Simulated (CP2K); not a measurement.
**C2H5FSi (SMILES F/C=C/[SiH3]) at B3LYP/6-31G(d) (spherical functions)**

Aim: the vertical ionisation energy of C2H5FSi at B3LYP/6-31G* (spherical functions), from 2 runs. 

The results are computed with CP2K 2026.2.

2 further runs of the same task are left out: 1 that didn't finish, 1 set aside as unsound or not needed.

**1. Starting point**

The species is C2H5FSi (9 atoms), meant as a singlet with charge 0. As SMILES, `F/C=C/[SiH3]`. Geometry: relaxed at PBE0-D4/def2-TZVP.

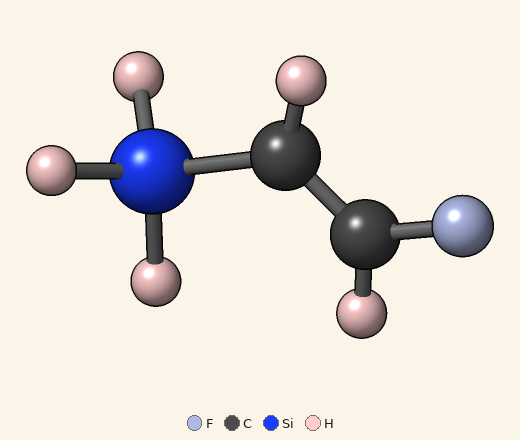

The structure, seen from a chosen angle (fluorine light blue, carbon dark grey, silicon blue, hydrogen pink).

**2. A single-point energy at B3LYP/6-31G(d) (spherical functions)**

molecule.xyz

```xyz
9

F     -1.259900     2.360900     0.506400
C     -0.578300     1.355000    -0.048000
C     -0.336700     0.219900     0.584900
Si     0.614100    -1.145000    -0.228900
H     -0.264200     1.599600    -1.058100
H     -0.716100     0.118100     1.598600
H      1.843700    -1.465600     0.542800
H     -0.206700    -2.381600    -0.316300
H      0.992500    -0.707600    -1.598500
```

run.inp

```
&GLOBAL
    PROJECT run
    RUN_TYPE ENERGY
    PRINT_LEVEL MEDIUM
&END

&FORCE_EVAL
    METHOD QUICKSTEP
    &DFT
        BASIS_SET_FILE_NAME ./6_31gs.basis
        POTENTIAL_FILE_NAME POTENTIAL
        &QS
            METHOD GAPW
            EPS_DEFAULT 1.0E-10
        &END
        &MGRID
            CUTOFF 280
            REL_CUTOFF 50
            NGRIDS 4
        &END
        ! cluster boundary conditions
        &POISSON
            PERIODIC NONE
            POISSON_SOLVER MULTIPOLE
        &END
        &SCF
            SCF_GUESS ATOMIC
            EPS_SCF 1.0E-07
            MAX_SCF 80
            ADDED_MOS 5
            &DIAGONALIZATION
                ALGORITHM STANDARD
            &END
            &MIXING
                METHOD DIRECT_P_MIXING
                ALPHA 0.4
            &END
        &END
        ! functional
        &XC
            &XC_FUNCTIONAL
                &HYB_GGA_XC_B3LYP
                &END
            &END
            ! exact exchange
            &HF
                FRACTION 0.2
                &SCREENING
                    EPS_SCHWARZ 1.0E-10
                &END
                &MEMORY
                    MAX_MEMORY 1050
                &END
            &END
        &END
        ! extra output
        &PRINT
            &MOMENTS
                PERIODIC F
                REFERENCE COM
                MAX_MOMENT 1
            &END
            &MO ON
                ENERGIES T
                OCCUPATION_NUMBERS T
                NDIGITS 6
                &EACH
                    QS_SCF 0
                &END
                ADD_LAST NUMERIC
            &END
            &LOWDIN ON
            &END
            &HIRSHFELD OFF
            &END
        &END
    &END
    &SUBSYS
        ! vacuum box
        &CELL
            ABC 10.1 11.7 10.2
            PERIODIC NONE
        &END
        &TOPOLOGY
            COORD_FILE_NAME molecule.xyz
            COORD_FILE_FORMAT XYZ
            &CENTER_COORDINATES
            &END
        &END
        &KIND F
            BASIS_SET 6-31Gs
            POTENTIAL ALL
            LEBEDEV_GRID 194
            RADIAL_GRID 100
        &END
        &KIND C
            BASIS_SET 6-31Gs
            POTENTIAL ALL
            LEBEDEV_GRID 194
            RADIAL_GRID 100
        &END
        &KIND Si
            BASIS_SET 6-31Gs
            POTENTIAL ALL
            LEBEDEV_GRID 194
            RADIAL_GRID 100
        &END
        &KIND H
            BASIS_SET 6-31Gs
            POTENTIAL ALL
            LEBEDEV_GRID 194
            RADIAL_GRID 100
        &END
    &END
&END
```

Started as:

```
$ OMP_NUM_THREADS=1 cp2k.psmp run.inp > run.out
```

Standard output:

```text
CP2K| version string:                                       CP2K version 2026.2
[...]
 GLOBAL| Method name                                                        CP2K
[...]
 GLOBAL| Run type                                                         ENERGY
[...]
 DFT| Spin restricted Kohn-Sham (RKS) calculation                            RKS
 DFT| Multiplicity                                                             1
[...]
 DFT| Charge                                                                   0
[...]
 FUNCTIONAL| HYB_GGA_XC_B3LYP:
[...]
 QS| Method:                                                                GAPW
[...]
 QS| Density cutoff [a.u.]:                                                140.0
[...]
 QS| Relative density cutoff [a.u.]:                                        25.0
[...]
                             - Atoms:                                          9
[...]
                             - Spherical basis functions:                     70
[...]
 Number of electrons:                                                         40
[...]
     1 P_Mix/Diag. 0.40E+00    5.9     0.53701148      -469.0538908236 -4.69E+02
[...]
    15 DIIS/Diag.  0.20E-06    2.6     0.00000009      -468.5148839600 -3.98E-13
  *** SCF run converged in    15 steps ***
[...]
  Overlap energy of the core charge distribution:               0.00000797367405
  Self energy of the core charge distribution:               -295.50165996197518
  Core Hamiltonian energy:                                   -178.61570946550114
  Hartree energy:                                              80.43085754947920
  Exchange-correlation energy:                                -12.09129723509337
  Hartree-Fock Exchange energy:                                -8.51232449119936
[...]
                     Mulliken Population Analysis
 #  Atom  Element  Kind  Atomic population                           Net charge
       1     F        1          9.282133                             -0.282133
       2     C        2          5.801344                              0.198656
       3     C        2          6.342156                             -0.342156
       4     Si       3         13.666983                              0.333017
       5     H        4          0.857167                              0.142833
       6     H        4          0.832673                              0.167327
       7     H        4          1.070049                             -0.070049
       8     H        4          1.070256                             -0.070256
       9     H        4          1.077237                             -0.077237
 # Total charge                             40.000000                 -0.000000
[...]
  Dipole moment [Debye]
    X=  0.2396999E+00 Y= -0.2140806E+00 Z= -0.3330790E+00  Total=      0.4628479
 ENERGY| Total FORCE_EVAL ( QS ) energy [hartree]           -468.514883960025031
[...]
```

Wall time 46 s (1 thread of Intel Xeon at 2.70GHz, shared host); peak memory 0.73 GiB.

**3. The doublet cation**

qs.inp

```
&GLOBAL
 PROJECT qs
 RUN_TYPE ENERGY
 PRINT_LEVEL MEDIUM
&END

&FORCE_EVAL
 METHOD Quickstep
 &DFT
  BASIS_SET_FILE_NAME ./6_31gs.basis
  POTENTIAL_FILE_NAME POTENTIAL
  CHARGE 1
  MULTIPLICITY 2
  LSD T
  &QS
   METHOD GAPW
   EPS_DEFAULT 1.0E-10
  &END
  &MGRID
   CUTOFF 280
   REL_CUTOFF 50
   NGRIDS 4
  &END
  &POISSON
   PERIODIC NONE
   POISSON_SOLVER MULTIPOLE
  &END
  &SCF
   SCF_GUESS ATOMIC
   EPS_SCF 1.0E-06
   MAX_SCF 60
   ADDED_MOS 3
   &DIAGONALIZATION
    ALGORITHM STANDARD
   &END
   &MIXING
    METHOD DIRECT_P_MIXING
    ALPHA 0.4
   &END
  &END
  &XC
   &XC_FUNCTIONAL
    &HYB_GGA_XC_B3LYP
    &END
   &END
   &HF
    FRACTION 0.2
    &SCREENING
     EPS_SCHWARZ 1.0E-10
    &END
    &MEMORY
     MAX_MEMORY 1050
    &END
   &END
  &END
  &PRINT
   &MOMENTS
    PERIODIC F
    REFERENCE COM
    MAX_MOMENT 1
   &END
   &MO ON
    ENERGIES T
    OCCUPATION_NUMBERS T
    NDIGITS 6
    &EACH
     QS_SCF 0
    &END
    ADD_LAST NUMERIC
   &END
   &LOWDIN ON
   &END
   &HIRSHFELD OFF
   &END
  &END
 &END
 &SUBSYS
  &CELL
   ABC 10.1 11.7 10.2
   PERIODIC NONE
  &END
  &COORD
   F     -1.259900     2.360900     0.506400
   C     -0.578300     1.355000    -0.048000
   C     -0.336700     0.219900     0.584900
   Si     0.614100    -1.145000    -0.228900
   H     -0.264200     1.599600    -1.058100
   H     -0.716100     0.118100     1.598600
   H      1.843700    -1.465600     0.542800
   H     -0.206700    -2.381600    -0.316300
   H      0.992500    -0.707600    -1.598500
  &END
  &TOPOLOGY
   &CENTER_COORDINATES
   &END
  &END
  &KIND F
   BASIS_SET 6-31Gs
   POTENTIAL ALL
   LEBEDEV_GRID 194
   RADIAL_GRID 100
  &END
  &KIND C
   BASIS_SET 6-31Gs
   POTENTIAL ALL
   LEBEDEV_GRID 194
   RADIAL_GRID 100
  &END
  &KIND Si
   BASIS_SET 6-31Gs
   POTENTIAL ALL
   LEBEDEV_GRID 194
   RADIAL_GRID 100
  &END
  &KIND H
   BASIS_SET 6-31Gs
   POTENTIAL ALL
   LEBEDEV_GRID 194
   RADIAL_GRID 100
  &END
 &END
&END
```

Started as:

```
$ OMP_NUM_THREADS=1 cp2k.psmp qs.inp > qs.out
```

Standard output:

```text
CP2K| version string:                                       CP2K version 2026.2
[...]
 GLOBAL| Method name                                                        CP2K
[...]
 GLOBAL| Run type                                                         ENERGY
[...]
 DFT| Spin unrestricted (spin-polarized) Kohn-Sham calculation               UKS
 DFT| Multiplicity                                                             2
[...]
 DFT| Charge                                                                   1
[...]
 FUNCTIONAL| HYB_GGA_XC_B3LYP:
[...]
 QS| Method:                                                                GAPW
[...]
 QS| Density cutoff [a.u.]:                                                140.0
[...]
 QS| Relative density cutoff [a.u.]:                                        25.0
[...]
                             - Atoms:                                          9
[...]
                             - Spherical basis functions:                     70
[...]
 Number of electrons:                                                         20
[...]
     1 P_Mix/Diag. 0.40E+00    7.8     0.25627238      -462.0447861340 -4.62E+02
[...]
    17 DIIS/Diag.  0.12E-05    4.6     0.00000089      -468.1530623999 -1.89E-11
  *** SCF run converged in    17 steps ***
[...]
  Overlap energy of the core charge distribution:               0.00000797367405
  Self energy of the core charge distribution:               -295.50165996197518
  Core Hamiltonian energy:                                   -179.01832785384107
  Hartree energy:                                              80.88239345993847
  Exchange-correlation energy:                                -11.82077766151425
  Hartree-Fock Exchange energy:                                -8.44449646127364
[...]
  Ideal and single determinant S**2 :                    0.750000       0.753239
[...]
                     Mulliken Population Analysis
 #  Atom  Element  Kind  Atomic population (alpha,beta) Net charge  Spin moment
       1     F        1         4.636386     4.504000    -0.140386     0.132386
       2     C        2         2.984017     2.691663     0.324320     0.292354
       3     C        2         3.341099     2.889010    -0.230108     0.452089
       4     Si       3         6.777114     6.819925     0.402961    -0.042811
       5     H        4         0.359289     0.374193     0.266519    -0.014904
       6     H        4         0.344009     0.363858     0.292132    -0.019849
       7     H        4         0.526655     0.425724     0.047622     0.100931
       8     H        4         0.526720     0.425843     0.047438     0.100877
       9     H        4         0.504712     0.505785    -0.010498    -0.001073
 # Total charge and spin       20.000000    19.000000     1.000000     1.000000
[...]
  Dipole moment [Debye]
    X=  0.5143124E+00 Y= -0.1022272E+01 Z= -0.1201129E+00  Total=      1.1506453
 ENERGY| Total FORCE_EVAL ( QS ) energy [hartree]           -468.153062399893258
[...]
```

It took 81 s on 1 thread of Intel Xeon at 2.70GHz, shared host; peak memory 0.88 GiB.

**4. Outcome**

Level: B3LYP/6-31G* (spherical functions).

| quantity | value |
| --- | --- |
| singlet C2H5FSi: total energy | -468.51488 Eh |
| singlet C2H5FSi: dipole moment | 0.46 D |
| singlet C2H5FSi: HOMO energy | -7.29 eV |
| singlet C2H5FSi: LUMO energy | -0.01 eV |
| singlet C2H5FSi: HOMO–LUMO gap | 7.27 eV |
| doublet cation: total energy | -468.15306 Eh |
| doublet cation: HOMO energy (highest over α and β) | -14.86 eV |
| doublet cation: LUMO energy (lowest over α and β) | -12.36 eV |
| doublet cation: ⟨S²⟩ | 0.753 |
| vertical ionisation energy (to the doublet cation) | 9.846 eV |

In words: The vertical ionisation energy comes to 9.85 eV (950 kJ/mol). The negative HOMO energy of the first species, 7.29 eV, lies 2.56 eV below that difference.
